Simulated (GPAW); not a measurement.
# Work function of WSi2P4 monolayer at several levels, part 2 of 3

Aim: the work function of both faces of WSi2P4 monolayer, and its spread over functionals and bases. Where a layer proves gapped, the work function hangs on where the smearing puts the Fermi level, and the band edges take its place.

GPAW 26.7.0; GPAW, PAW setups; layer in a repeated cell with vacuum, relaxation of atoms and in-plane cell (the session's first sound run).

So far, upper work function (eV): step 3 (the slab's potential, PBE, GPAW) 4.82; step 4 (LDA) 5.06; step 5 (GPAW, PAW setups) 5.03.

## 6. Self-consistent run: xc = "RPBE"

Level of this step: GPAW, PAW setups; slab in vacuum (GPAW).

The same geometry under RPBE, to see how far the functional moves the levels against the vacuum.

The input, run.py:

```python
import json
import numpy as np
from ase import Atoms
from gpaw import GPAW, PW

slab = Atoms(
    ['P', 'Si', 'P', 'W', 'P', 'Si', 'P'],
    positions=[
        [0.00000, -0.00000, 7.00000],
        [-0.00000, 1.99988, 8.03608],
        [-0.00000, 1.99988, 10.30122],
        [0.00000, 0.00000, 11.73232],
        [-0.00000, 1.99988, 13.16341],
        [-0.00000, 1.99988, 15.42855],
        [0.00000, -0.00000, 16.46463]],
    cell=[[3.46389, -0.0, 0.0], [-1.73194, 2.99982, 0.0], [0.0, 0.0, 23.4646]],
    pbc=[True, True, False])

slab.calc = GPAW(mode=PW(400), xc='RPBE', kpts={'size': (9, 9, 1), 'gamma': True},
                 occupations={'name': 'fermi-dirac', 'width': 0.05}, nbands='200%',
                 convergence={'density': 1e-05}, maxiter=200,
                 poissonsolver={'dipolelayer': 'xy'},
                 symmetry={'tolerance': 1e-3}, txt='slab.txt')
result = {}
energy = slab.get_potential_energy()
fermi = slab.calc.get_fermi_level()
v = slab.calc.get_electrostatic_potential().mean((0, 1)) - fermi
n = slab.calc.get_pseudo_density().mean((0, 1))
L = slab.cell[2, 2]
z = np.arange(len(v)) * L / len(v)
low, high = slab.positions[:, 2].min(), slab.positions[:, 2].max()
below, above = np.interp([low - 4.8, high + 4.8], z, v)
slopes = [np.interp(x, z, np.gradient(v, z)) for x in (low - 4.8, high + 4.8)]
eps = np.array([[slab.calc.get_eigenvalues(k, s) for k in range(len(slab.calc.get_ibz_k_points()))]
                for s in range(slab.calc.get_number_of_spins())]) - fermi
top, bottom = eps[eps < 0].max(), eps[eps > 0].min()
dipole = slab.get_dipole_moment()[2]
print(f'energy {energy:.4f} eV, Fermi level {fermi:.4f} eV, dipole {dipole:.5f} e A')
print(f'potential 4.8 A off the faces, from the Fermi level: lower {below:.4f} eV, upper {above:.4f} eV')
print(f'slope of the potential there: lower {slopes[0]:.5f}, upper {slopes[1]:.5f} eV/A')
print(f'nearest levels on the mesh: {top:.4f} and {bottom:.4f} eV')
print('magnetic moment', round(slab.get_magnetic_moment(), 3))
result.update(energy=energy, fermi=fermi, dipole=dipole, below=below, above=above, slopes=slopes, edges=[top, bottom],
              z=z.tolist(), v=v.tolist(), n=n.tolist(), positions=slab.positions.tolist(),
              forces=slab.get_forces(apply_constraint=False).tolist(), moments=slab.get_magnetic_moments().tolist())
json.dump(result, open('result.json', 'w'))
```

The run is started by

```console
$ OMP_NUM_THREADS=1 OPENBLAS_NUM_THREADS=1 python run.py
```

Log:

```text
energy -43.1564 eV, Fermi level 1.7132 eV, dipole 0.00063 e A
potential 4.8 A off the faces, from the Fermi level: lower 4.7388 eV, upper 4.7283 eV
slope of the potential there: lower -0.00007, upper 0.00007 eV/A
nearest levels on the mesh: -0.4245 and 0.4244 eV
magnetic moment 0.0
```

Run time: 51 s. Hardware: 1 thread of Arm Neoverse V1, shared host; peak memory 0.23 GiB.

Numbers from this step:

```yaml
dipole_along_the_normal: 6.29e-4 e·Å
levels_nearest_the_fermi_level_on_the_mesh: -0.4245, 0.4244 eV from the Fermi level
upper_work_function: 4.728 eV
lower_work_function: 4.739 eV
upper_ionisation_energy: 5.153 eV
```

The electrostatic potential energy of an electron (without an applied field's), less the Fermi level, planar mean oscillates, so the rows of the table below give means over windows of 1.68 Å about each position, cut where the curve ends. Its maxima inside the range that stand out by 2 % of the span (Å: eV): 7.5: -11.5, 9.2: 1.08, 10.9: -7.51, 12.6: -7.51, 14.2: 1.07, 15.9: -11.5. Its minima: 7.0: -15.3, 8.0: -13.5, 10.4: -13.4, 11.7: -20.1, 13.1: -13.4, 15.5: -13.5, 16.4: -15.3.

The electrostatic potential energy of an electron (without an applied field's), less the Fermi level, planar mean by z; means over each step:

```
z (Å)  electrostatic potential energy of an electron (without an applied field's), less the Fermi level, planar mean (eV)
 0.84                                                                                                                4.74
 2.52                                                                                                                4.74
 4.20                                                                                                                4.71
 5.88                                                                                                                1.11
 7.56                                                                                                               -12.6
 9.24                                                                                                               -2.51
10.92                                                                                                               -12.4
12.60                                                                                                               -12.1
14.28                                                                                                               -2.48
15.96                                                                                                               -12.7
17.64                                                                                                                1.55
19.32                                                                                                                4.70
21.00                                                                                                                4.73
22.68                                                                                                                4.73
```

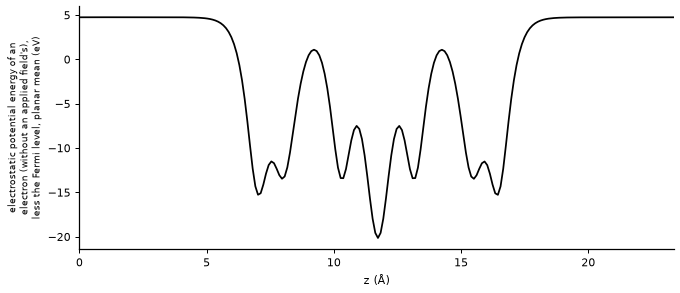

Electrostatic potential energy of an electron (without an applied field's), less the Fermi level, planar mean, plotted against z.

The highest filled level lies 0.424 eV under the Fermi level, so the ionisation energy from the upper face is 4.728 + 0.424 = 5.153 eV, against 5.245 eV in the base run.

## 7. Self-consistent run: xc = "revPBE"

The same geometry under revPBE, to see how far the functional moves the levels against the vacuum.

run.py, as its differences from that of step 6:

```diff
@@ -18,3 +18,3 @@
 
-slab.calc = GPAW(mode=PW(400), xc='RPBE', kpts={'size': (9, 9, 1), 'gamma': True},
+slab.calc = GPAW(mode=PW(400), xc='revPBE', kpts={'size': (9, 9, 1), 'gamma': True},
                  occupations={'name': 'fermi-dirac', 'width': 0.05}, nbands='200%',
```

Log:

```text
energy -43.5099 eV, Fermi level 1.6995 eV, dipole 0.00063 e A
potential 4.8 A off the faces, from the Fermi level: lower 4.7388 eV, upper 4.7283 eV
slope of the potential there: lower -0.00007, upper 0.00007 eV/A
nearest levels on the mesh: -0.4247 and 0.4246 eV
magnetic moment 0.0
```

Elapsed: 51 s, on 1 thread; peak memory 0.23 GiB.

This step gave:

- dipole along the normal: 6.30e-4 e·Å
- levels nearest the Fermi level on the mesh: -0.4247, 0.4246 eV from the Fermi level

The electrostatic potential energy of an electron (without an applied field's), less the Fermi level, planar mean oscillates, so the rows of the table below give means over windows of 1.68 Å about each position, cut where the curve ends. Its maxima inside the range that stand out by 2 % of the span (Å: eV): 7.5: -11.5, 9.2: 1.11, 10.9: -7.48, 12.6: -7.49, 14.2: 1.10, 15.9: -11.5. Its minima: 7.0: -15.2, 8.0: -13.4, 10.4: -13.4, 11.7: -20.1, 13.1: -13.4, 15.5: -13.4, 16.4: -15.3.

The electrostatic potential energy of an electron (without an applied field's), less the Fermi level, planar mean by z; means over each step:

```
z (Å)  electrostatic potential energy of an electron (without an applied field's), less the Fermi level, planar mean (eV)
 0.84                                                                                                                4.74
 2.52                                                                                                                4.74
 4.20                                                                                                                4.71
 5.88                                                                                                                1.12
 7.56                                                                                                               -12.6
 9.24                                                                                                               -2.48
10.92                                                                                                               -12.4
12.60                                                                                                               -12.0
14.28                                                                                                               -2.45
15.96                                                                                                               -12.6
17.64                                                                                                                1.56
19.32                                                                                                                4.70
21.00                                                                                                                4.73
22.68                                                                                                                4.73
```

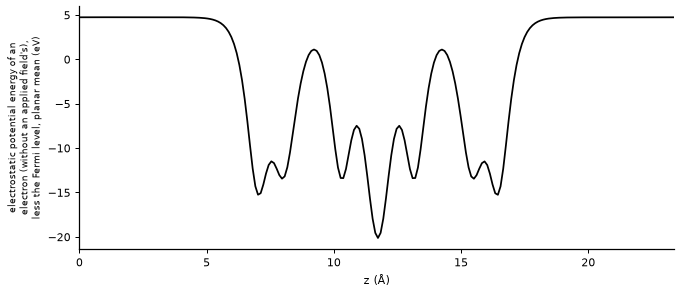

Electrostatic potential energy of an electron (without an applied field's), less the Fermi level, planar mean, plotted against z.

The highest filled level lies 0.425 eV under the Fermi level, so the ionisation energy from the upper face is 4.728 + 0.425 = 5.153 eV, against 5.245 eV in the base run.

## 8. Self-consistent run: xc = "vdW-DF2"

The same geometry under vdW-DF2, to see how far the functional moves the levels against the vacuum (the van der Waals functionals take revPBE setups).

run.py, as its differences from that of step 7:

```diff
@@ -18,3 +18,3 @@
 
-slab.calc = GPAW(mode=PW(400), xc='revPBE', kpts={'size': (9, 9, 1), 'gamma': True},
+slab.calc = GPAW(mode=PW(400), xc='vdW-DF2', kpts={'size': (9, 9, 1), 'gamma': True},
                  occupations={'name': 'fermi-dirac', 'width': 0.05}, nbands='200%',
```

Log:

```text
energy -342.3238 eV, Fermi level 1.5078 eV, dipole 0.00063 e A
potential 4.8 A off the faces, from the Fermi level: lower 5.1480 eV, upper 5.1374 eV
slope of the potential there: lower -0.00026, upper 0.00025 eV/A
nearest levels on the mesh: -0.4389 and 0.4392 eV
magnetic moment 0.0
```

The job ended after 70 s (1 thread; peak memory 0.37 GiB).

Numbers from this step:

```
dipole along the normal                    : 6.31e-4 e·Å
levels nearest the Fermi level on the mesh : -0.4389, 0.4392 eV from the Fermi level
upper work function                        : 5.137 eV
lower work function                        : 5.148 eV
upper ionisation energy                    : 5.576 eV
```

The electrostatic potential energy of an electron (without an applied field's), less the Fermi level, planar mean oscillates, so the rows of the table below give means over windows of 1.68 Å about each position, cut where the curve ends. Its maxima inside the range that stand out by 2 % of the span (Å: eV): 7.5: -11.3, 9.2: 0.944, 10.9: -7.55, 12.6: -7.55, 14.2: 0.938, 15.9: -11.3. Its minima: 7.0: -15.1, 8.0: -13.4, 10.4: -13.4, 11.7: -20.4, 13.1: -13.4, 15.5: -13.4, 16.4: -15.2.

The electrostatic potential energy of an electron (without an applied field's), less the Fermi level, planar mean by z; means over each step:

```
z (Å)  electrostatic potential energy of an electron (without an applied field's), less the Fermi level, planar mean (eV)
 0.84                                                                                                                5.15
 2.52                                                                                                                5.15
 4.20                                                                                                                5.11
 5.88                                                                                                                1.34
 7.56                                                                                                               -12.5
 9.24                                                                                                               -2.60
10.92                                                                                                               -12.5
12.60                                                                                                               -12.1
14.28                                                                                                               -2.57
15.96                                                                                                               -12.5
17.64                                                                                                                1.79
19.32                                                                                                                5.10
21.00                                                                                                                5.14
22.68                                                                                                                5.14
```

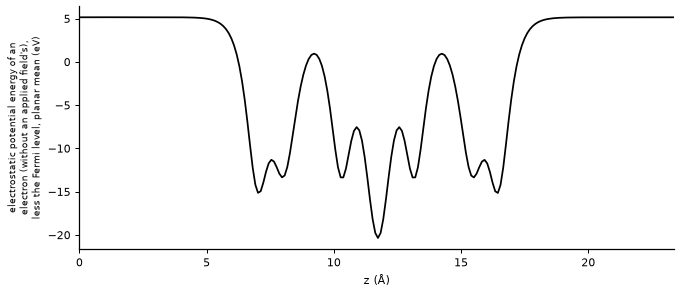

Electrostatic potential energy of an electron (without an applied field's), less the Fermi level, planar mean, plotted against z.

The highest filled level lies 0.439 eV under the Fermi level, so the ionisation energy from the upper face is 5.137 + 0.439 = 5.576 eV, against 5.245 eV in the base run.

## 9. Real-space grid: mode = "fd"

A real-space grid is a second complete basis, so it checks the plane-wave result.

run.py, as its differences from that of step 8:

```diff
@@ -3,3 +3,3 @@
 from ase import Atoms
-from gpaw import GPAW, PW
+from gpaw import GPAW
 
@@ -18,3 +18,3 @@
 
-slab.calc = GPAW(mode=PW(400), xc='vdW-DF2', kpts={'size': (9, 9, 1), 'gamma': True},
+slab.calc = GPAW(mode='fd', h=0.18, xc='PBE', kpts={'size': (9, 9, 1), 'gamma': True},
                  occupations={'name': 'fermi-dirac', 'width': 0.05}, nbands='200%',
```

Log:

```text
energy -45.6293 eV, Fermi level -4.8268 eV, dipole 0.00061 e A
potential 4.8 A off the faces, from the Fermi level: lower 4.8320 eV, upper 4.8215 eV
slope of the potential there: lower -0.00012, upper 0.00012 eV/A
nearest levels on the mesh: -0.4254 and 0.4253 eV
magnetic moment 0.0
```

Elapsed: 3 min, on 1 thread; peak memory 0.64 GiB.

This step gave:

```
dipole along the normal                    : 6.05e-4 e·Å
levels nearest the Fermi level on the mesh : -0.4254, 0.4253 eV from the Fermi level
upper work function                        : 4.821 eV
lower work function                        : 4.832 eV
upper ionisation energy                    : 5.247 eV
```

The electrostatic potential energy of an electron (without an applied field's), less the Fermi level, planar mean oscillates, so the rows of the table below give means over windows of 1.69 Å about each position, cut where the curve ends. Its maxima inside the range that stand out by 2 % of the span (Å: eV): 7.6: -11.4, 9.2: 1.18, 10.9: -7.44, 12.5: -7.44, 14.2: 1.17, 15.9: -11.4. Its minima: 7.0: -15.2, 8.0: -13.4, 10.3: -13.4, 11.7: -20.1, 13.2: -13.4, 15.5: -13.4, 16.4: -15.2.

Table of electrostatic potential energy of an electron (without an applied field's), less the Fermi level, planar mean by z; means over each step:

```csv
z (Å),"electrostatic potential energy of an electron (without an applied field's), less the Fermi level, planar mean (eV)"
0.84,4.83
2.54,4.83
4.23,4.80
5.92,0.868
7.61,-12.5
9.30,-2.54
10.99,-12.7
12.68,-11.5
14.37,-2.46
16.05,-12.4
17.75,2.39
19.44,4.80
21.12,4.82
22.82,4.82
```

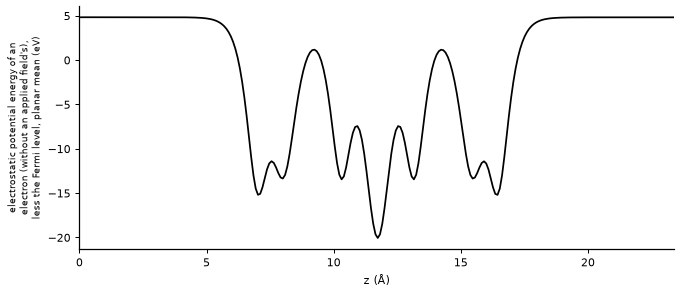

Electrostatic potential energy of an electron (without an applied field's), less the Fermi level, planar mean, plotted against z.

The highest filled level lies 0.425 eV under the Fermi level, so the ionisation energy from the upper face is 4.821 + 0.425 = 5.247 eV, against 5.245 eV in the base run.

## 10. Atomic orbitals: mode = "lcao"

Atom-centred orbitals end a few angstrom from the surface, which tests how much the density's tail matters.

run.py, as its differences from that of step 9:

```diff
@@ -18,4 +18,4 @@
 
-slab.calc = GPAW(mode='fd', h=0.18, xc='PBE', kpts={'size': (9, 9, 1), 'gamma': True},
-                 occupations={'name': 'fermi-dirac', 'width': 0.05}, nbands='200%',
+slab.calc = GPAW(mode='lcao', basis='dzp', h=0.18, xc='PBE', kpts={'size': (9, 9, 1), 'gamma': True},
+                 occupations={'name': 'fermi-dirac', 'width': 0.05}, nbands='120%',
                  convergence={'density': 1e-05}, maxiter=200,
```

Log:

```text
energy -44.3640 eV, Fermi level -4.5908 eV, dipole 0.00061 e A
potential 4.8 A off the faces, from the Fermi level: lower 4.5961 eV, upper 4.5856 eV
slope of the potential there: lower -0.00000, upper -0.00000 eV/A
nearest levels on the mesh: -0.4470 and 0.4468 eV
magnetic moment 0.0
```

Elapsed: 2.1 min, on 1 thread; peak memory 0.33 GiB.

This step gave:

```
dipole along the normal                    : 6.06e-4 e·Å
levels nearest the Fermi level on the mesh : -0.4470, 0.4468 eV from the Fermi level
upper work function                        : 4.586 eV
lower work function                        : 4.596 eV
upper ionisation energy                    : 5.033 eV
```

The highest filled level lies 0.447 eV under the Fermi level, so the ionisation energy from the upper face is 4.586 + 0.447 = 5.033 eV, against 5.245 eV in the base run.

(Continued in part 3 of 3.)

[Logs are printed without paths, hosts, clocks, repeated set-up lines and the standing remarks that a program may print on its own settings, such as how far it seeks lower states.]

[Hosts, paths, dates, database ids (printed as entryN), source tags and the programs' standing remarks are cut or masked in the printed files.]
